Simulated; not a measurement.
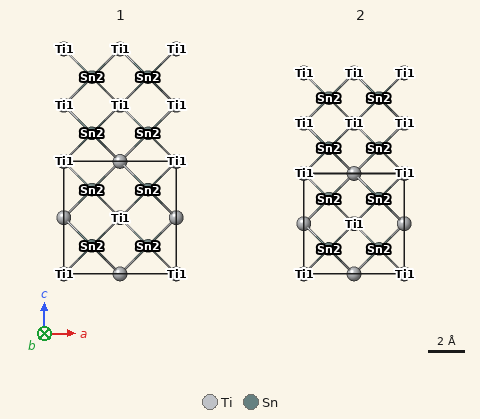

Two geometries of crystalline TiSn (built on the zinc blende_216 type) (coarse preliminary run), drawn at one scale. One is the start of a relaxation, the other its converged end. A ball-and-stick model of the conventional cell (4 times the calculation's cell), repeated 1 × 1 × 2 with one cell outlined, seen along the b axis. Lengths and directions refer to the drawn axes.

Level of theory: DFT PBE, scalar-relativistic, plane waves, PAW. (plane-wave cutoff 420 eV; k-point mesh 6 × 6 × 6; occupations gaussian; smearing width 0.1 eV; no spin polarisation; cell and atoms relaxed; force threshold 0.04 eV/Å; at most 70 steps)

Which geometry has the lower energy?

Answer. Structure 1 is the relaxed one. Case: zinc blende type (F-43m, No. 216). The atoms keep their places relative to the cell (all moves are under 0.005 Å). The volume changes by +40.3 %, with a = b = c 5.644 → 6.319 Å (+12.0 %). Near-neighbour distances that change, for instance: Ti1–Sn2 2.444 → 2.736 Å. The space group stays F-43m (No. 216). Over 5 accepted moves (7 points after the start) the energy falls by 1.261 eV per cell of the calculation. All forces vanish by symmetry, so only the cell relaxes. The pressure goes from 29.13 to 0.11 GPa. The SCF was repeated twice at an unchanged geometry on a basis and grid sized afresh for the cell, which shifted the energy by 20.0 meV per cell of the calculation at most. The run took 13 s on 1 thread of Arm Neoverse V2, with other jobs on the host, peak memory 0.33 GiB.
